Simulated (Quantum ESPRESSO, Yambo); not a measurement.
# Excitons of MoS2 (2H monolayer): kernels and approximations, part 2 of 3

Wanted: excitons and ε₂ of MoS2 (2H monolayer).

Quantum ESPRESSO 7.5 and Yambo 5.3.0; PBE and many-body steps on it, plane waves. Known limits of the many-body steps: not at the basis limit; no spin-orbit coupling; bindings not settled in the k mesh.

So far. Step 4 (Screening and self-energy, 9×9×1 mesh, 79 bands …): The gap on the mesh goes from 1.66 eV to 2.64 eV, a correction of +0.98 eV. Step 5 (Excitons): The lowest state lies at 1.945 eV, 0.693 eV under the direct gap.

## (6) Levels from G0W0

This step: Bethe-Salpeter equation on PBE with G0W0 levels, plane waves, norm-conserving pseudopotentials.

Contents of bse3.in:

```
optics
bss
bse
em1s
dipoles
rim_cut
rim_w
RandQpts= 3000000
RandGvec= 100 RL
CUTGeo= "slab z"
RandGvecW= 9 RL
Chimod= "HARTREE"
BSKmod= "SEX"
BSEmod= "resonant"
BSSmod= "d"
BSENGexx= 30 Ry
BSENGBlk= 6 Ry
% BSEQptR
 1 | 1 |
%
% BSEBands
 8 | 17 |
%
% BEnRange
 0 | 6 | eV
%
% BDmRange
 0.1 | 0.1 | eV
%
BEnSteps= 121
% BLongDir
 1 | 0 | 0 |
%
% BndsRnXs
 1 | 43 |
%
NGsBlkXs= 6 Ry
% LongDrXs
 1 | 1 | 0 |
%
KfnQPdb= "E < ./gw1/ndb.QP"
WRbsWF
```

Command:

```bash
OMP_NUM_THREADS=1 mpirun -n 4 yambo -F bse3.in -J bse3,bse2_W -C bse3 > bse3.log
```

Log:

```text
 Yambo, version 5.3.0

 [02] CORE Variables Setup
 =========================

  [... cell, symmetries and grids as in the set-up ...]

  [02.05] Energies & Occupations
  ==============================

  [X] === General ===
  [X] Electronic Temperature                        :  0.000000  0.000000 [eV K]
  [X] Bosonic    Temperature                        :  0.000000  0.000000 [eV K]
  [X] Finite Temperature mode                       : no
  [X] El. density                                   :  0.18495E+24 [cm-3]
  [X] Fermi Level                                   :  0.265295 [eV]

  [X] === Gaps and Widths ===
  [X] Conduction Band Min                           :  1.657368 [eV]
  [X] Valence Band Max                              :  0.000000 [eV]
  [X] Filled Bands                                  :  13
  [X] Empty Bands                                   :   14   79
  [X] Direct Gap                                    :  1.675666 [eV]
  [X] Direct Gap localized at k                     :  12
  [X] Indirect Gap                                  :  1.657368 [eV]
  [X] Indirect Gap between kpts                     :   1  12
  [X] Last valence band width                       :  0.962486 [eV]
  [X] 1st conduction band width                     :  1.095029 [eV]

 [03] Transferred momenta grid and indexing
 ==========================================

 IBZ Q-points                                      :  12
 BZ  Q-points                                      :   81

 K/Q-points units:
 rlu = crystal or reduced units; cc = cartesian coordinates; iku = interal k-units

 Q [ 1]         [rlu]:  0.000000  0.000000  0.000000
 Q [ 2]         [rlu]:  0.14170E-16  0.11111       0.0000
 Q [ 3]         [rlu]:  0.28340E-16  0.22222       0.0000
[...]
[K+QP] Fermi Level                                :  0.342928 [eV]

  [K+QP] === Gaps and Widths ===
  [K+QP] Conduction Band Min                        :  2.637358 [eV]
  [K+QP] Valence Band Max                           :  0.000000 [eV]
  [K+QP] Filled Bands                               :  13
  [K+QP] Empty Bands                                :   14   79
  [K+QP] Direct Gap                                 :  2.637358 [eV]
  [K+QP] Direct Gap localized at k                  :  12
  [K+QP] Indirect Gap                               :  2.637358 [eV]
  [K+QP] Indirect Gap between kpts                  :  12  12
  [K+QP] Last valence band width                    :  1.127997 [eV]
  [K+QP] 1st conduction band width                  :  0.905469 [eV]

  [coarse-grid] Minimum Bare Gap        [ev]:  1.657368
  [coarse-grid] Minimum Gap Correction  [ev]:  0.979990

  Eqp @ K [ 1]
  -61.10892 -35.24492 -35.03863 -35.03863 -14.29368 -12.99359  -5.81161  -2.82574
  -2.825774 -2.558414 -1.661322 -1.661350 -0.139734  3.542827  3.542771  3.708362
    3.70830   6.05696   6.48359   6.93786   7.83870   9.63134   9.73110  11.24382
[...]
Eqp @ K [ 2]
[...]
Eqp @ K [ 3]
[...]
Eqp @ K [ 8]
[...]
Eqp @ K [ 9]
[...]
5.92230   8.28487   8.66393  10.65285  11.46806  12.21681  12.65617  12.68835
   12.85196  13.03931  13.58803  13.84482  13.87889  13.94483  14.44080  14.96667

 [07] Dipoles
 ============

  [07.01] Setup: observables and procedures
  =========================================

  [WARNING] [r,Vnl^pseudo] included in position and velocity dipoles.

  [WARNING] In case H contains other non local terms, these are neglected

 [08] Static Dielectric Matrix
 =============================

    [09.01.05.03] Main kernel loop
    ==============================

    [09.01.05.04] Wave-Function Phases
    ==================================

    [BSE] WF phases found       :  84.16667 [o/o]

   [09.01.06] BSE solver(s) @q1
   ============================

   [09.01.07] Diago Solver @q1
   ===========================

 [12] Game Over & Game summary
```

This step gave:

```
transitions in the window                                      : 1944
direct gap of the transition levels                            : 2.637 eV
lowest state                                                   : 1.946 eV
first strong exciton (over a fiftieth of the strongest listed) : 1.946 eV
binding of the lowest state below the direct gap               : 0.6918 eV
```

The lowest state lies at 1.946 eV, 0.692 eV under the direct gap.

## (7) Triplet (no exchange term)

This step: Bethe-Salpeter equation on PBE with a scissors shift, plane waves, norm-conserving pseudopotentials.

bse4.in, as its differences from bse3.in of step 6:

```diff
@@ -15,3 +15,3 @@
 BSSmod= "d"
-BSENGexx= 30 Ry
+BSENGexx= 1 RL
 BSENGBlk= 6 Ry
@@ -40,3 +40,5 @@
 %
-KfnQPdb= "E < ./gw1/ndb.QP"
+% KfnQP_E
+ 0.962 | 1.0 | 1.0 |
+%
 WRbsWF
```

Command:

```bash
OMP_NUM_THREADS=1 mpirun -n 4 yambo -F bse4.in -J bse4,bse2_W -C bse4 > bse4.log
```

Log:

```text
 Yambo, version 5.3.0

 [02] CORE Variables Setup
 =========================

  [... cell, symmetries and grids as in the set-up ...]

  [02.05] Energies & Occupations
  ==============================

  [X] === General ===
  [X] Electronic Temperature                        :  0.000000  0.000000 [eV K]
  [X] Bosonic    Temperature                        :  0.000000  0.000000 [eV K]
  [X] Finite Temperature mode                       : no
  [X] El. density                                   :  0.18495E+24 [cm-3]
  [X] Fermi Level                                   :  0.265295 [eV]

  [X] === Gaps and Widths ===
  [X] Conduction Band Min                           :  1.657368 [eV]
  [X] Valence Band Max                              :  0.000000 [eV]
  [X] Filled Bands                                  :  13
  [X] Empty Bands                                   :   14   79
  [X] Direct Gap                                    :  1.675666 [eV]
  [X] Direct Gap localized at k                     :  12
  [X] Indirect Gap                                  :  1.657368 [eV]
  [X] Indirect Gap between kpts                     :   1  12
  [X] Last valence band width                       :  0.962486 [eV]
  [X] 1st conduction band width                     :  1.095029 [eV]

 [03] Transferred momenta grid and indexing
 ==========================================

 IBZ Q-points                                      :  12
 BZ  Q-points                                      :   81

 K/Q-points units:
 rlu = crystal or reduced units; cc = cartesian coordinates; iku = interal k-units

 Q [ 1]         [rlu]:  0.000000  0.000000  0.000000
 Q [ 2]         [rlu]:  0.14170E-16  0.11111       0.0000
 Q [ 3]         [rlu]:  0.28340E-16  0.22222       0.0000
[...]
[K+QP] Fermi Level                                :  0.000000 [eV]

  [K+QP] === Gaps and Widths ===
  [K+QP] Conduction Band Min                        :  2.619368 [eV]
  [K+QP] Valence Band Max                           :  0.000000 [eV]
  [K+QP] Filled Bands                               :  13
  [K+QP] Empty Bands                                :   14   79
  [K+QP] Direct Gap                                 :  2.637666 [eV]
  [K+QP] Direct Gap localized at k                  :  12
  [K+QP] Indirect Gap                               :  2.619368 [eV]
  [K+QP] Indirect Gap between kpts                  :   1  12
  [K+QP] Last valence band width                    :  0.962486 [eV]
  [K+QP] 1st conduction band width                  :  1.095029 [eV]

  [coarse-grid] Minimum Bare Gap        [ev]:  1.657368
  [coarse-grid] Minimum Gap Correction  [ev]:  0.962000

  Eqp @ K [ 1]
  -60.89027 -35.02627 -34.81998 -34.81998 -14.07503 -12.77494  -5.59296  -2.60709
  -2.607089 -1.763846 -1.504764 -1.504764  0.000000  3.714396  3.714396  3.959437
    3.95944   6.30810   6.73474   7.18900   8.08984   9.88248   9.98225  11.49497
[...]
Eqp @ K [ 2]
[...]
Eqp @ K [ 3]
[...]
Eqp @ K [ 8]
[...]
Eqp @ K [ 9]
[...]
5.80441   8.16697   8.54603  10.53495  11.35016  12.09892  12.53827  12.57046
   12.73406  12.92141  13.47014  13.72693  13.76099  13.82693  14.32290  14.84878

 [07] Dipoles
 ============

  [07.01] Setup: observables and procedures
  =========================================

  [WARNING] [r,Vnl^pseudo] included in position and velocity dipoles.

  [WARNING] In case H contains other non local terms, these are neglected

 [08] Static Dielectric Matrix
 =============================

    [09.01.05.03] Main kernel loop
    ==============================

    [09.01.05.04] Wave-Function Phases
    ==================================

    [BSE] WF phases found       :  84.16667 [o/o]

   [09.01.06] BSE solver(s) @q1
   ============================

   [09.01.07] Diago Solver @q1
   ===========================

 [12] Game Over & Game summary
```

The lowest triplet lies at 1.919 eV; without spin-orbit coupling triplets are dark, so no spectrum is read.

## (8) Beyond Tamm-Dancoff

bse5.in, as its differences from bse4.in of step 7:

```diff
@@ -13,5 +13,5 @@
 BSKmod= "SEX"
-BSEmod= "resonant"
+BSEmod= "coupling"
 BSSmod= "d"
-BSENGexx= 1 RL
+BSENGexx= 30 Ry
 BSENGBlk= 6 Ry
@@ -21,3 +21,3 @@
 % BSEBands
- 8 | 17 |
+ 10 | 17 |
 %
```

Command:

```bash
OMP_NUM_THREADS=1 mpirun -n 4 yambo -F bse5.in -J bse5,bse2_W -C bse5 > bse5.log
```

Log:

```text
 Yambo, version 5.3.0

 [02] CORE Variables Setup
 =========================

  [... cell, symmetries and grids as in the set-up ...]

  [02.05] Energies & Occupations
  ==============================

  [X] === General ===
  [X] Electronic Temperature                        :  0.000000  0.000000 [eV K]
  [X] Bosonic    Temperature                        :  0.000000  0.000000 [eV K]
  [X] Finite Temperature mode                       : no
  [X] El. density                                   :  0.18495E+24 [cm-3]
[...]
=========================================

  [WARNING] [r,Vnl^pseudo] included in position and velocity dipoles.

  [WARNING] In case H contains other non local terms, these are neglected

 [08] Static Dielectric Matrix
 =============================

    [09.01.05.03] Main kernel loop
    ==============================

    [09.01.05.04] Wave-Function Phases
    ==================================

    [BSE] WF phases found       :  84.54861 [o/o]

   [09.01.06] BSE solver(s) @q1
   ============================

   [09.01.07] Diago Solver @q1
   ===========================

   [WARNING] Parallel non-herm diag not yet implemented. Switching to LK

 [12] Game Over & Game summary
```

Numbers from this step:

```yaml
transitions_in_the_window: 1296
direct_gap_of_the_transition_levels: 2.638 eV
lowest_state: 1.944 eV
first_strong_exciton_over_a_fiftieth_of_the_strongest_listed: 1.944 eV
binding_of_the_lowest_state_below_the_direct_gap: 0.6937 eV
```

The lowest state lies at 1.944 eV, 0.694 eV under the direct gap.

The Im polarisability of the sheet has structure finer than the step of the table below, so its rows give means over 0.5 eV, whole bins alone (the curve runs from 0 to 6 eV). Peaks (eV: height): BSE 1.95: 9.88, 2.90: 33.3, 3.60: 19.6, 4.15: 17.5, 5.25: 11.1; no electron-hole interaction 2.65: 8.43, 3.30: 18.8, 3.80: 34.9, 4.95: 19.4, 5.30: 18.0.

Sheet polarisability (bohr); field along x; broadening 0.1 eV; transition window only. Limits: finite bands, cutoff and mesh; no spin-orbit coupling; exciton not shown settled in the k mesh. Im polarisability of the sheet against photon energy; means over each step:

| photon energy (eV) | BSE | no electron-hole interaction |
| --- | --- | --- |
| 0.5 | 0.125 | 0.0578 |
| 1.0 | 0.327 | 0.131 |
| 1.5 | 1.09 | 0.253 |
| 2.0 | 5.56 | 0.568 |
| 2.5 | 12.8 | 4.03 |
| 3.0 | 29.2 | 5.22 |
| 3.5 | 15.4 | 20.6 |
| 4.0 | 13.8 | 23.3 |
| 4.5 | 11.7 | 12.8 |
| 5.0 | 7.10 | 14.6 |
| 5.5 | 5.26 | 11.8 |

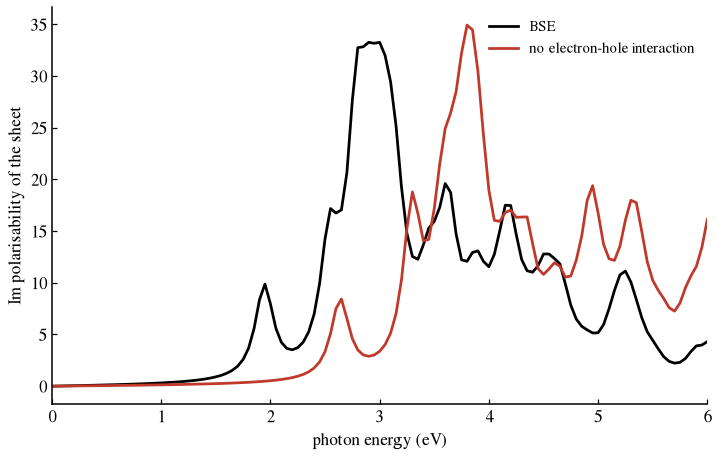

Im polarisability of the sheet against photon energy.

## (9) Finite momentum (q 2)

bse6.in, as its differences from bse5.in of step 8:

```diff
@@ -13,3 +13,3 @@
 BSKmod= "SEX"
-BSEmod= "coupling"
+BSEmod= "resonant"
 BSSmod= "d"
@@ -18,3 +18,3 @@
 % BSEQptR
- 1 | 1 |
+ 2 | 2 |
 %
```

Command:

```bash
OMP_NUM_THREADS=1 mpirun -n 4 yambo -F bse6.in -J bse6,bse2_W -C bse6 > bse6.log
```

Log:

```text
 Yambo, version 5.3.0

 [02] CORE Variables Setup
 =========================

  [... cell, symmetries and grids as in the set-up ...]

  [02.05] Energies & Occupations
  ==============================

  [X] === General ===
  [X] Electronic Temperature                        :  0.000000  0.000000 [eV K]
  [X] Bosonic    Temperature                        :  0.000000  0.000000 [eV K]
  [X] Finite Temperature mode                       : no
  [X] El. density                                   :  0.18495E+24 [cm-3]
[...]
[07] Dipoles
 ============

  [07.01] Setup: observables and procedures
  =========================================

  [WARNING] [r,Vnl^pseudo] included in position and velocity dipoles.

  [WARNING] In case H contains other non local terms, these are neglected

 [08] Static Dielectric Matrix
 =============================

    [09.01.05.03] Main kernel loop
    ==============================

    [09.01.05.04] Wave-Function Phases
    ==================================

    [BSE] WF phases found       :  84.54861 [o/o]

   [09.01.06] BSE solver(s) @q2
   ============================

   [09.01.07] Diago Solver @q2
   ===========================

 [12] Game Over & Game summary
```

Numbers from this step:

```yaml
transitions_in_the_window: 1296
lowest_state: 2.221 eV
first_strong_exciton_over_a_fiftieth_of_the_strongest_listed: 2.264 eV
```

The lowest state lies at 2.221 eV.

## (10) Finite momentum (q 3)

bse7.in, as its differences from bse6.in of step 9:

```diff
@@ -18,3 +18,3 @@
 % BSEQptR
- 2 | 2 |
+ 3 | 3 |
 %
```

Command:

```bash
OMP_NUM_THREADS=1 mpirun -n 4 yambo -F bse7.in -J bse7,bse2_W -C bse7 > bse7.log
```

Log:

```text
 Yambo, version 5.3.0

 [02] CORE Variables Setup
 =========================

  [... cell, symmetries and grids as in the set-up ...]

  [02.05] Energies & Occupations
  ==============================

  [X] === General ===
  [X] Electronic Temperature                        :  0.000000  0.000000 [eV K]
  [X] Bosonic    Temperature                        :  0.000000  0.000000 [eV K]
  [X] Finite Temperature mode                       : no
  [X] El. density                                   :  0.18495E+24 [cm-3]
[...]
[07] Dipoles
 ============

  [07.01] Setup: observables and procedures
  =========================================

  [WARNING] [r,Vnl^pseudo] included in position and velocity dipoles.

  [WARNING] In case H contains other non local terms, these are neglected

 [08] Static Dielectric Matrix
 =============================

    [09.01.05.03] Main kernel loop
    ==============================

    [09.01.05.04] Wave-Function Phases
    ==================================

    [BSE] WF phases found       :  84.54861 [o/o]

   [09.01.06] BSE solver(s) @q3
   ============================

   [09.01.07] Diago Solver @q3
   ===========================

 [12] Game Over & Game summary
```

This step gave:

| Property | Result |
| --- | --- |
| transitions in the window | 1296 |
| lowest state | 2.329 eV |
| first strong exciton (over a fiftieth of the strongest listed) | 2.329 eV |

The lowest state lies at 2.329 eV.

## (11) RPA with local fields (no direct term)

Contents of bse8.in:

```
optics
bss
bse
em1s
dipoles
rim_cut
rim_w
RandQpts= 3000000
RandGvec= 100 RL
CUTGeo= "slab z"
RandGvecW= 9 RL
Chimod= "HARTREE"
BSKmod= "HARTREE"
BSEmod= "resonant"
BSSmod= "h"
BSENGexx= 30 Ry
BSENGBlk= 6 Ry
% BSEQptR
 1 | 1 |
%
% BSEBands
 8 | 18 |
%
% BEnRange
 0 | 8 | eV
%
% BDmRange
 0.1 | 0.1 | eV
%
BEnSteps= 161
% BLongDir
 1 | 0 | 0 |
%
% BndsRnXs
 1 | 43 |
%
NGsBlkXs= 6 Ry
% LongDrXs
 1 | 1 | 0 |
%
% KfnQP_E
 0.962 | 1.0 | 1.0 |
%
BSHayTrs= -0.02
```

Command:

```bash
OMP_NUM_THREADS=1 mpirun -n 4 yambo -F bse8.in -J bse8,bse2_W -C bse8 > bse8.log
```

Log:

```text
 Yambo, version 5.3.0

 [02] CORE Variables Setup
 =========================

  [... cell, symmetries and grids as in the set-up ...]

  [02.05] Energies & Occupations
  ==============================

  [X] === General ===
  [X] Electronic Temperature                        :  0.000000  0.000000 [eV K]
  [X] Bosonic    Temperature                        :  0.000000  0.000000 [eV K]
  [X] Finite Temperature mode                       : no
  [X] El. density                                   :  0.18495E+24 [cm-3]
[...]
Found compatible q grid: 2D
    q_min[ 1 ]:  0.11111      0.32978E-11   0.0000     [rlu]
     0.111111  0.055556  0.000000 [iku]
    q_min[ 2 ]:  0.14170E-16  0.11111       0.0000     [rlu]
     0.14170E-16  0.11111       0.0000     [iku]
    G-vectors :   9

    [09.01.05.02] Main kernel loop
    ==============================

   [09.01.06] BSE solver(s) @q1
   ============================

   [09.01.07] Haydock Solver in the optics basis @q1 using the hermitian scheme
   ============================================================================

   Accuracy (requested)      : -0.020000 [o/o]
   Iterations                :  100

 [12] Game Over & Game summary
```

Numbers from this step:

* transitions in the window: 2430
* direct gap of the transition levels: 2.638 eV

(Part 2 of 3 ends here.)

[Paths, hosts, dates, memory and timing lines, banners, echoed tables and standing remarks are left out of the program output.]

[Logs are printed without paths, hosts, clocks, repeated set-up lines and the standing remarks that a program may print on its own settings, such as how far it seeks lower states.]

[Runs of the session that timed out or met a known fault of the program may be left out.]

[Hosts, paths, dates, database ids (printed as entryN), source tags and the programs' standing remarks are cut or masked in the printed files.]
